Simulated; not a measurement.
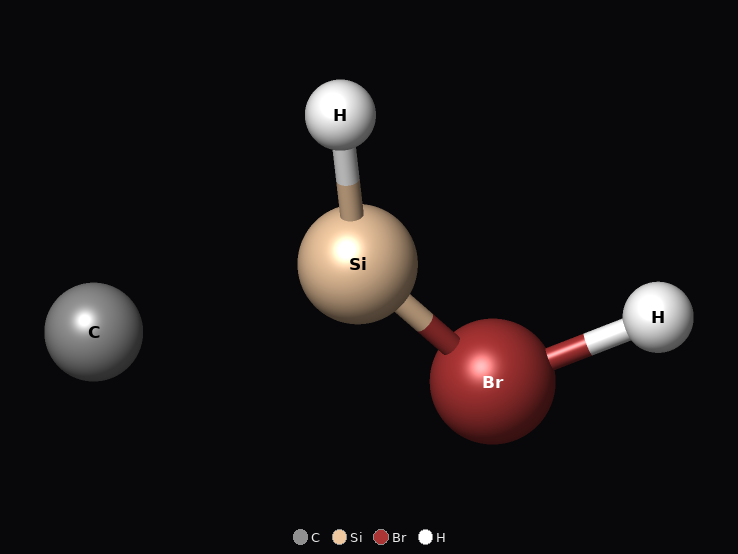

The picture shows the input geometry.

Input file:

```yaml
crystal:
  periodic: [false, false, false]
  atoms:
    - {symbol: C, position_ang: [1.976991, -0.923974, 1.106605]}
    - {symbol: Si, position_ang: [0.246930, 0.153809, 0.031856]}
    - {symbol: Br, position_ang: [-1.218842, -0.666522, -0.193589]}
    - {symbol: H, position_ang: [-2.220699, 0.204257, -0.913400]}
    - {symbol: H, position_ang: [0.945893, 1.466875, -0.225272]}
basis:
  gaussian: {orbitals: def2-SVPD}
total_charge: -1
hamiltonian: {xc: pbe, dispersion: d4}
relax: {f_tol: 0.03, max_steps: 250}
```

It was started with:

```sh
dft run in.yaml --threads 2 --pin off --events-out ev --progress --plain --max-ram 4352MiB
```

What the program printed (its end):

```
mean field -78964.31494713 eV, -2901.8850503718 hartree, gradient 2.4e-5 eV, S^2 0.000000; 1 other end points of the search recorded, 0 dependent functions left out
the calculation of the forces begins
reference -78964.31499383 eV, -2901.8850520880 hartree; 29, 29 occupied and 72, 72 virtual orbitals, 964 factors
Total energy: -78964.43990497 eV, -2901.8896424879 hartree
Atom 0 at     1.299810     0.644209     0.071488 Å, force     0.000726    -0.011125     0.020171 eV/Å
Atom 1 at     1.396589     0.113657     1.650826 Å, force     0.017831     0.009578     0.001298 eV/Å
Atom 2 at    -1.448170    -0.531520    -0.249306 Å, force     0.011079     0.005674    -0.001616 eV/Å
Atom 3 at    -2.794428    -0.999687    -0.703116 Å, force    -0.027708    -0.009072    -0.010571 eV/Å
Atom 4 at     1.276472     1.007785    -0.963692 Å, force    -0.001928     0.004945    -0.009281 eV/Å
Dipole moment:    -1.196950    -0.351919    -0.581402 e Å
```

Run time: a run of the calculation behind this (5 atoms in its input) needed 42 s on 2 threads of Intel Xeon 6975P-C. The host was shared with other jobs. The program was a development build.
